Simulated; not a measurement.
**Abstraction of Br: C3H5Br + CHBrF → C3H5 + CHBr2F**

Species: C3H5Br (allyl bromide) `C=CCBr`, singlet; CHBrF `F[CH]Br`, doublet; C3H5 `[CH2]C=C`, doublet; CHBr2F (dibromofluoromethane) `FC(Br)Br`, singlet. A radical takes Br: the energy is the difference in strength between two C–Br bonds in different surroundings.

Shapes, held fixed at every level: PBE0-D4/def2-TZVP. Flexible molecules stand in one conformer, not always the lowest. Programs: an electronic-structure code. The zero-point and thermal change to 298 K, harmonic and unscaled (PBE0-D4/def2-TZVP), is -3.9 kJ/mol.

```tsv
level	kind	ΔH(298 K) (kJ/mol)	core time (sum over the molecules)
HF/def2-SVP	Hartree–Fock	-45.4	–
HF/def2-TZVPP	Hartree–Fock	-44.2	–
SPW92/def2-TZVPP	LDA	-42.3	10 s
BHLYP-D4/def2-TZVPP	global hybrid	-40.2	24 s
PBE0-D4/def2-TZVPP	global hybrid	-38.8	23 s
r2SCAN0-D4/def2-TZVPP	global hybrid	-43.9	40 s
B2PLYP/def2-TZVPP	double hybrid	-35.1	40 s
```

B2PLYP/def2-TZVPP gives ΔH(298 K) = -35.1 kJ/mol; the levels span -45.4 to -35.1. The median of the levels is -42.3. No measured value is set beside it here. Spin contamination: C3H5 (⟨S²⟩ up to 0.95). Open shells run unrestricted. Relativity is left out for Br. Outer-core shells of Br are correlated, in sets that cover them unevenly. B2PLYP/def2-TZVPP lies outside the range of all other levels here, so it shouldn't be taken on trust. Core time is wall time times threads, on shared x86 and Arm servers, and rough.

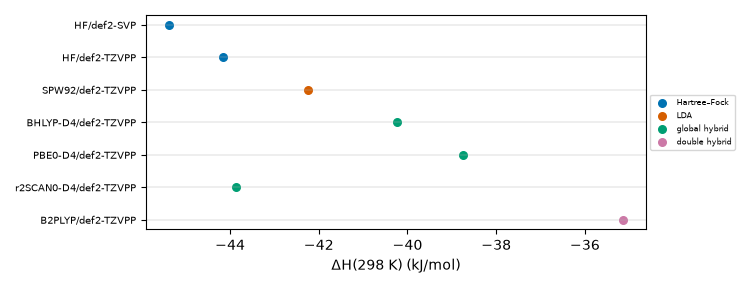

The values of the table, level by level.

Run times: 32 timed runs behind this (inputs of 4 to 9 atoms) took 0.75 to 72 s of wall time each (median 3.2 s), on 2 to 4 threads of Arm Neoverse V1 or Intel Xeon Platinum 8488C (where recorded). For example: PBE0-D4/def2-TZVPP single point (4 runs), 1.6 to 2.5 s each; PBE0-D4/def2-TZVP vibrational analysis (4 runs), 41 to 70 s each. This isn't a like-for-like benchmark. Some hosts were shared, so the times are rough. The program was a development build.
